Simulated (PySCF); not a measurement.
Input file:

```
{"job": {"kind": "uv", "xc": "wB97X-D", "basis": "def2-SVPD", "nstates": 8, "ntriplets": 3}, "charge": 0, "multiplicity": 1}
C     -1.145361     2.286176    -1.785763
C     -0.069997     1.866010    -1.135106
Ga    -0.081139     0.196077    -0.016419
N      1.478847    -0.539216     0.614806
C      2.851993    -0.121523     0.358202
N     -1.652276    -0.700083     0.310397
C     -1.860849    -1.951886     1.028511
H     -2.080162     1.742710    -1.745081
H     -1.148341     3.184001    -2.391587
H      0.851532     2.440449    -1.203028
H      1.455320    -1.308791     1.275338
H      3.441963    -0.934446    -0.080527
H      3.355121     0.210086     1.273816
H      2.844008     0.710731    -0.347945
H     -2.529895    -0.205020     0.195211
H     -2.273171    -1.794975     2.032842
H     -0.902882    -2.464817     1.127079
H     -2.543472    -2.609166     0.477598
```

Launched as:

```sh
OMP_NUM_THREADS=1 python probes_run.py task.json out
```

Geometry: GFN2-xTB.

Method: wB97X-D/def2-SVPD, SCF density, gas phase (PySCF).

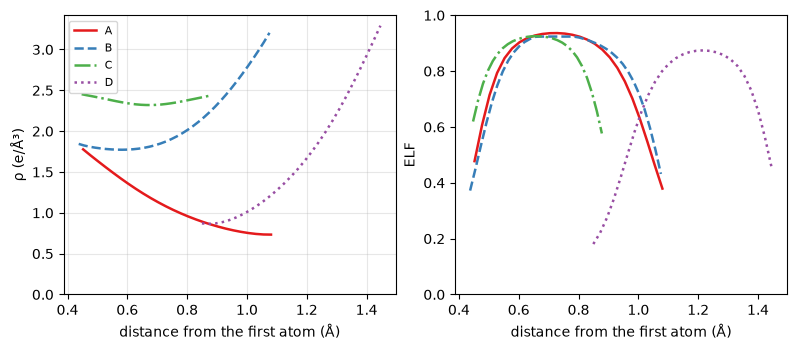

C₄H₁₁GaN₂. Total electron density and electron localisation function along straight lines between neighbouring atoms. The curves leave out the atomic cores.

### Which curve belongs to which contact (C–C, C–Ga, C–N and Ga–N)? The first atom named is at distance zero.

Curve A: C–Ga (2.01 Å): ρ is about 0.75 e/Å³ halfway; the ELF peaks at about 0.95 in the valence shell of C, 0.7 Å from its nucleus, and is about 0.65 at the midpoint. Curve B: C–N (1.46 Å): ρ at the midpoint is about 1.9 e/Å³; the ELF peaks at about 0.90 between the atoms, as expected for a shared electron pair. Curve C: C–C (1.33 Å): ρ is about 2.3 e/Å³ halfway; the ELF peaks at about 0.95 between the atoms (a multiple bond). Curve D: Ga–N (1.84 Å): ρ is about 0.89 e/Å³ halfway; the ELF peaks at about 0.85 in the valence shell of N, 0.6 Å from its nucleus, and is about 0.35 at the midpoint.

The TDDFT wB97X-D/def2-SVPD run behind this (18 atoms in its input) needed 2.4 min of wall time on one thread of Arm Neoverse N1, with a peak memory of 1.2 GiB. The host was shared with other jobs, which can slow a run.
